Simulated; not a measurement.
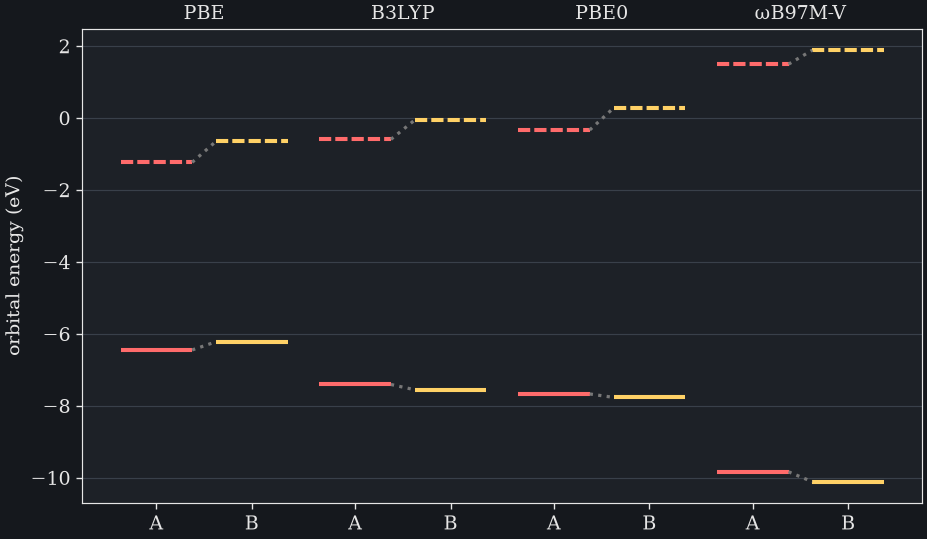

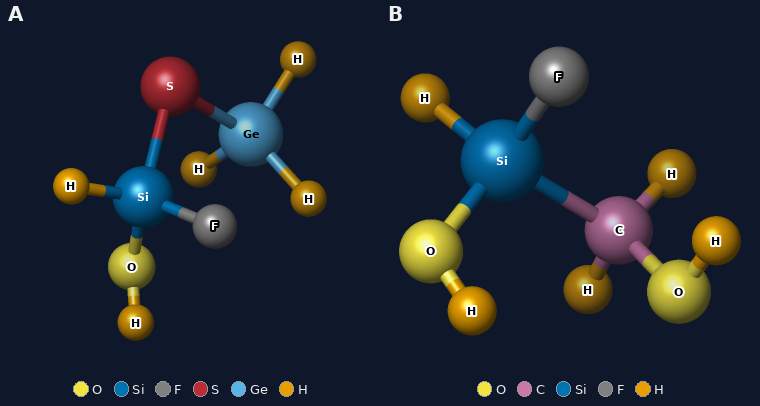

One change: A, GeSiH₅SOF (SMILES O[Si@@H](F)[S][GeH3]), becomes B, CH₅FO₂Si (SMILES OC[Si@@H](O)F). GeH₃S (bound through S) on Si is replaced by CH₃O (bound through C). HOMO (solid) and LUMO (dashed) computed in def2-TZVPP at PBE0-D4/def2-TZVP geometries, both minima by their frequencies, gas phase. Empty levels above zero depend strongly on the basis.

Question: What does the change do to HOMO and LUMO?

Answer: PBE: the HOMO rises by 0.23 eV, the LUMO rises by 0.58 eV, and the separation goes from 5.22 to 5.57 eV. B3LYP: the HOMO falls by 0.15 eV, the LUMO rises by 0.54 eV, and the separation goes from 6.81 to 7.50 eV. PBE0: the HOMO falls by 0.10 eV, the LUMO rises by 0.61 eV, and the separation goes from 7.34 to 8.05 eV. ωB97M-V: the HOMO falls by 0.28 eV, the LUMO rises by 0.39 eV, and the separation goes from 11.33 to 12.00 eV.

Question: Do the functionals agree on the effect?

Answer: Not on every direction; the HOMO shift lies between −0.28 and 0.23 eV and the LUMO shift between 0.39 and 0.61 eV, while the separations themselves differ by up to 6.4 eV between functionals.

Caveats: one conformer of each flexible molecule.
